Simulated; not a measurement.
**Run report: WH$_{3}$Cl$_{4}$OF, nudged elastic band (part 2 of 2)**

WH$_{3}$Cl$_{4}$OF; RHF/def2-SVP. The run did not end well. One setting was made poor on purpose. It belongs to a series of runs on one base structure; here: band between the two ends.

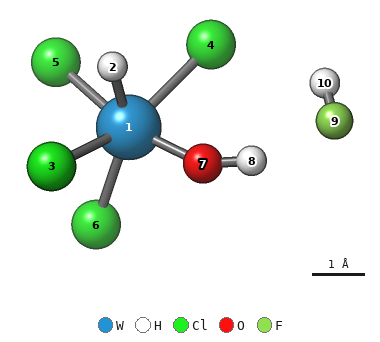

The starting structure (ball-and-stick view, seen at a tilt; atoms are numbered from 1 in the order of the input). Sticks mark near contacts.

```
Unfinished report: {"positions_ang":[[-0.27246152051568234,-0.30129688461575677,-0.3890160070711092],[1.3290858835060895,0.31135717170558297,1.9458511235740794],[0.7863700582988582,-2.2642781904023357,0.24047280227170292],[-1.0427226194790282,1.7622843306360663,-0.626014182965744],[-1.599399938316565,-0.4822919776367336,1.4769341134307004],[-1.2951099303383562,-1.2820689894436503,-2.1570321253579063],[1.2773098322479364,0.402430948256943,-1.0075627611926168],[1.5342188316093286,1.3157074233205912,-0.8487592267489666],[0.7084010098520892,2.5973827140196177,0.09501579429142251],[1.2601093931353302,0.9812744541596771,1.6799104697684362]],"unchecked":["starts","cluster_reference","orbital_swaps","neighbouring_geometries","increment"],"mean_field":{"relativity":"none","state":{"energy":{"ev":-56590.247178626494,"hartree":-2079.653225567296},"converged":true,"gradient_ev":0.000014237501472063718,"stability":{"kind":"minimum","curvature_ev":6.345157075310772},"curvature_floor_ev":0.00030000000000000003,"spin_squared":-3.552713678800501e-14},"others":[],"fillings":{"estimated":0,"unestimated":0,"tried":0,"untried":0,"excluded_magnetic_sites":0},"n_dropped_functions":0,"n_trapped_functions":0,"passes":{"evaluations":5,"products":57},"factors":{"origin":"Cholesky decomposition","count":1488,"bound_ev":0.0014705467945348523},"gradient_stop_ev":0.00009,"reference_kind":"stationary","symmetry":{"irreps":["A"],"axes":[[0.9911787366028716,0.01171181992179051,-0.13201342878834366],[0.007249764196315963,0.9898049532526182,0.1422448432656889],[0.13233349169969538,-0.14194713026582165,0.9809887151154516]],"occupied":[{"A":51},{"A":51}]},"held":{"pivots":1486,"left_out":0,"joined":2},"density_repulsion":{"missed_ev":0.000023385907569212224,"excess_ev":7.96389033720043e-8,"most_excess_ev":0.00027539999999999997,"are_drawn_again":false,"n_first_factors":1488,"energy_change_ev":0.0,"n_dropped_ends":0}},"factors":{"origin":"Cholesky decomposition","count":1488,"bound_ev":0.0014705467945348523},"n_frozen":0,"n_occupied":[51,51],"n_virtual":[96,96],"reference":{"ev":-56590.247178626494,"hartree":-2079.653225567296},"total":{"ev":-56590.247178626494,"hartree":-2079.653225567296},"forces_ev_per_angstrom":[[-0.033153834091164944,0.6966862117658531,-0.4261793257318695],[0.12854554502614174,-0.8700660243811096,0.41148395334101706],[-0.009050119038666097,0.10527384621485937,-0.03231389944864886],[-0.729301762077599,-0.9228383900069249,-0.23894261362666883],[0.15120721345408505,0.06746509129063796,-0.04569714909870522],[0.07011401561144363,0.10793425719408217,0.05237117498189702],[-0.2809970135455962,-1.2366783634463527,-0.025168847725423597],[-0.166761700378833,0.9094011609463015,0.393738377831557],[0.908071979154802,0.17436677153046004,0.21018348246420807],[-0.038674324116584,0.9684554388797783,-0.29947515299436633]],"charge_distribution":{"dipole_moment_e_ang":[-0.3661917632711011,-0.40111187124354625,-0.28978728306238194],"mulliken_charges_e":[1.4093215915619943,-0.0256705788446272,-0.3018419226905067,0.08736153539760139,-0.26102561641875255,-0.21933110833579406,-0.4508289703589856,0.3011912097766217,-0.6194949173691757,0.080318777281572],"lowdin_charges_e":[-1.3330654548133563,0.04452175387726176,0.26467770824375947,0.6534384550589429,0.3041116943119313,0.34633997301668984,0.17852611283155717,-0.0212834485755522,-0.5114884523228049,0.07422165837150707]},"n_threads":4,"memory_gib":4.261363637633622,"seconds":{"hamiltonian":1.903131974,"orbitals":0.0,"second_order":0.0,"solver_start":0.0,"cycles":0.0,"cycle":0.0,"perturbative":0.0,"full_ci_increment":0.0,"forces":0.0}}
this run last wrote the band of iteration 60 to [file]
Error: NEB band did not converge after 60 iterations: max|band force component| = 1.48e0 eV/Å (threshold 5.0e-2); raise `neb.max_iterations` in a new run, which can start from the last band evaluated (`neb.initial_path`, with `crystal.atoms` and `neb.final_atoms` set to its first and last images), add images, or start from endpoints closer to local minima. Where this run's directory can be resumed (`checkpoint.write`), a resume goes on for up to `neb.max_iterations` more; to start a new run from the last band, take its images' positions from the `neb_iteration` event of iteration 60 (`data.images[].positions_ang`), in the event stream of the run that computed that iteration (not this run's, if it was resumed behind it). With `checkpoint.write`, `steps/00-neb/state/checkpoint.json` in the run directory holds the last saved band, under `neb.evaluated.images[].positions_ang` (a band under a hybrid functional on support functions is neither saved nor resumed: `neb.initial_path` says where its path is): check the last entry of `neb.iterations` there, which is earlier than 60 if that iteration was not saved or its write failed. If the band's step has no `state` directory and holds `state.next`, a write was cut short, and the file is under `state.next` instead (behind a loss of power it can be under `state.prev`)
this run wrote the band of iteration 60 to [file] as well, whether or not its events were kept: a new run's `neb.initial_path` can list its `images[].positions_ang`
a run's events are kept only if it was started with --events-out <file>, and are in that file
```

### The last band as extended XYZ (Å, eV, eV/Å)
```
10
Properties=species:S:1:pos:R:3:forces:R:3 image=0 energy=-56594.62825
W    -0.2377   -0.5269    0.0935   -0.0174  -0.0128   0.0077
H     0.1788   -0.5738    1.6969    0.0007  -0.0002  -0.0025
Cl    0.8842   -2.5167    0.6133   -0.0008  -0.0003  -0.0006
Cl   -0.8566    1.7013    0.6861   -0.0041   0.0039   0.0022
Cl   -2.3357   -1.0109    0.9259    0.0061   0.0021  -0.0045
Cl   -0.8211   -1.5944   -1.9004    0.0011   0.0018   0.0047
O     1.2240    0.3159   -0.5146    0.0241   0.0184  -0.0085
H     1.6795    1.1510   -0.6495   -0.0106  -0.0137   0.0011
F     1.8671    2.9325   -0.4883    0.0173  -0.0041  -0.0092
H     1.1034    3.1625   -0.0531   -0.0165   0.0048   0.0094
10
Properties=species:S:1:pos:R:3:forces:R:3 image=1 energy=-56594.44572
W    -0.2003   -0.3518   -0.1478    0.0586  -0.0653   0.0591
H     0.8021   -0.3999    1.1511   -0.0857  -0.1246  -0.0367
Cl    0.8205   -2.4960    0.2830   -0.0282   0.0219   0.0336
Cl   -1.2698    1.7216   -0.5566    0.0590   0.1025  -0.1029
Cl   -1.6380   -0.4303    1.6393    0.0271  -0.1463   0.0938
Cl   -1.2320   -1.6167   -1.7751   -0.0152  -0.0198   0.0246
O     1.2481    0.3715   -0.9228   -0.0718  -0.0497  -0.2293
H     1.9070    1.0530   -0.8473    0.0153   0.0816   0.1361
F     1.5708    2.5095    0.7603   -0.3329   0.0676   0.1242
H     0.6774    2.6797    0.8257    0.3738   0.1321  -0.1025
10
Properties=species:S:1:pos:R:3:forces:R:3 image=2 energy=-56590.24718
W    -0.2725   -0.3013   -0.3890   -0.0332   0.6967  -0.4262
H     1.3291    0.3114    1.9459    0.1285  -0.8701   0.4115
Cl    0.7864   -2.2643    0.2405   -0.0091   0.1053  -0.0323
Cl   -1.0427    1.7623   -0.6260   -0.7293  -0.9228  -0.2389
Cl   -1.5994   -0.4823    1.4769    0.1512   0.0675  -0.0457
Cl   -1.2951   -1.2821   -2.1570    0.0701   0.1079   0.0524
O     1.2773    0.4024   -1.0076   -0.2810  -1.2367  -0.0252
H     1.5342    1.3157   -0.8488   -0.1668   0.9094   0.3937
F     0.7084    2.5974    0.0950    0.9081   0.1744   0.2102
H     1.2601    0.9813    1.6799   -0.0387   0.9685  -0.2995
10
Properties=species:S:1:pos:R:3:forces:R:3 image=3 energy=-56591.91667
W    -0.1465   -1.1571   -0.5430   -0.0003  -0.0003   0.0041
H     1.5168    0.7282    2.5319    0.0030   0.0042   0.0014
Cl    1.3489   -2.5362    0.5349   -0.0003  -0.0013  -0.0007
Cl   -0.9929    3.2553   -0.3375    0.0112   0.0019   0.0001
Cl   -1.9117   -1.5047    0.8895   -0.0004  -0.0043  -0.0030
Cl   -1.3733   -1.3019   -2.4885    0.0005  -0.0005  -0.0029
O     1.0233    0.1369   -1.0869    0.0003   0.0037  -0.0045
H     1.2355    1.0530   -0.9548   -0.0073  -0.0063   0.0030
F     0.6037    2.9692   -0.3658   -0.0075   0.0012  -0.0003
H     1.3820    1.3978    2.2300    0.0007   0.0017   0.0027
10
Properties=species:S:1:pos:R:3:forces:R:3 image=4 energy=-56591.70308
W    -0.1794   -0.8588   -0.6587    0.0048   0.0182   0.0042
H     1.6514    0.4269    2.4113    0.0020   0.0006   0.0002
Cl    1.3527   -2.1693    0.4957    0.0003  -0.0025  -0.0033
Cl   -1.2950    3.6099    0.4466    0.0043   0.0050   0.0000
Cl   -2.0734   -0.7498    0.6252    0.0005   0.0083   0.0030
Cl   -0.5925   -2.3499   -2.3930    0.0018  -0.0005  -0.0012
O     0.7267    0.4795   -1.5240    0.0011  -0.0064   0.0047
H     1.5041    0.5122   -2.0684    0.0031  -0.0057  -0.0116
F     0.1867    3.0084    0.6864   -0.0188  -0.0165   0.0003
H     1.4044    1.1313    2.3888    0.0009  -0.0005   0.0038
10
Properties=species:S:1:pos:R:3:forces:R:3 image=5 energy=-56591.89198
W    -0.1901   -0.4239   -0.8991   -0.0035   0.0022  -0.0077
H     1.7108    0.5682    2.9338    0.0033   0.0046   0.0086
Cl    1.3180   -1.4460    0.5495   -0.0053   0.0080   0.0046
Cl   -0.9486    2.8163    0.8873    0.0098  -0.0154  -0.0011
Cl   -2.2991   -0.6478    0.0119   -0.0038   0.0052  -0.0076
Cl   -0.1877   -2.1230   -2.4964    0.0045   0.0013   0.0015
O     0.4594    0.8740   -2.0273   -0.0019  -0.0041  -0.0050
H     1.1112    0.8729   -2.7167   -0.0060   0.0023  -0.0080
F    -0.0368    1.4762    0.6847   -0.0055  -0.0065   0.0011
H     1.7487    1.0737    3.4822    0.0083   0.0024   0.0135
10
Properties=species:S:1:pos:R:3:forces:R:3 image=6 energy=-56591.88090
W     0.1023   -0.2832   -0.9583    0.0225  -0.0163   0.0146
H     0.5391    0.2386    3.6496    0.0080   0.0001  -0.0007
Cl    2.1454   -0.9868   -0.1022   -0.0012  -0.0019  -0.0010
Cl   -0.4949    2.8221    1.0738    0.0009   0.0125   0.0042
Cl   -1.4939   -0.7662    0.6456   -0.0013   0.0059  -0.0016
Cl   -0.1836   -2.0632   -2.4415   -0.0012   0.0022   0.0048
O    -0.0007    1.0090   -2.2584   -0.0090   0.0031  -0.0099
H     0.2842    1.0843   -3.1594    0.0012   0.0086  -0.0102
F     0.5147    1.7040    0.4413   -0.0122  -0.0113   0.0001
H     1.2734    0.2819    3.5194   -0.0077  -0.0029  -0.0003
```

The run was set up as follows.

### The input
```yaml
crystal:
  periodic: [false, false, false]
  atoms:
    - { symbol: W, position_ang: [-0.237724, -0.526887, 0.093474] }
    - { symbol: H, position_ang: [0.178827, -0.573781, 1.696877] }
    - { symbol: Cl, position_ang: [0.884157, -2.516676, 0.61329] }
    - { symbol: Cl, position_ang: [-0.856609, 1.701268, 0.68609] }
    - { symbol: Cl, position_ang: [-2.335696, -1.010894, 0.925943] }
    - { symbol: Cl, position_ang: [-0.821118, -1.594392, -1.900432] }
    - { symbol: O, position_ang: [1.22395, 0.315885, -0.514631] }
    - { symbol: H, position_ang: [1.679542, 1.150951, -0.6495] }
    - { symbol: F, position_ang: [1.867119, 2.93248, -0.488259] }
    - { symbol: H, position_ang: [1.103353, 3.162547, -0.053052] }
basis:
  gaussian: { orbitals: def2-SVP }
hamiltonian:
  xc: hf
neb:
  order_check: false
  images: 5
  f_tol: 0.05
  max_iterations: 60
  initial_path: linear
  final_atoms:
    - { symbol: W, position_ang: [0.15164963, -0.50039273, -0.80188474] }
    - { symbol: H, position_ang: [-0.2412722, 1.24706224, 3.4979321] }
    - { symbol: Cl, position_ang: [1.68691498, -1.34895833, 0.72293939] }
    - { symbol: Cl, position_ang: [0.0586709, 3.11769776, 0.21317604] }
    - { symbol: Cl, position_ang: [-1.8110244, -0.12855945, 0.36576747] }
    - { symbol: Cl, position_ang: [-0.31739505, -2.53079822, -1.8541275] }
    - { symbol: O, position_ang: [0.69177255, 0.34135196, -2.34146074] }
    - { symbol: H, position_ang: [1.16577234, 0.08373627, -3.12096847] }
    - { symbol: F, position_ang: [0.81547063, 1.6706491, 0.15944168] }
    - { symbol: H, position_ang: [0.48524162, 1.08871239, 3.56898479] }
```

Launched with:
```bash
dft run input.yaml --threads 4 --pin off --max-ram 5120MiB --backend cpu --events-out ev --progress --plain --runs-dir out
```

### Outcome

```csv
quantity,value
outcome,not converged
"highest image above the start (band not converged)",4.381 eV
"highest image above the end",1.634 eV
hardware,"4 threads of Arm Neoverse V2, 24 GiB of memory available, shared host"
wall time,12 min (CPU time 44 min)
peak memory,0.55 GiB
```

The run did not converge: “NEB band did not converge after 60 iterations: max|band force component| = 1.48e0 eV/Å (threshold 5.0e-2); raise `neb.max_iterations` in a new run, which can start from the last band evaluated (`neb.initial_path`, with `crystal.atoms` and `neb.final_atoms` set to its first and last images), add images, or start from endpoints closer to local minima …” Its last values aren't those of a finished run. A deliberately poor setting: straight start.
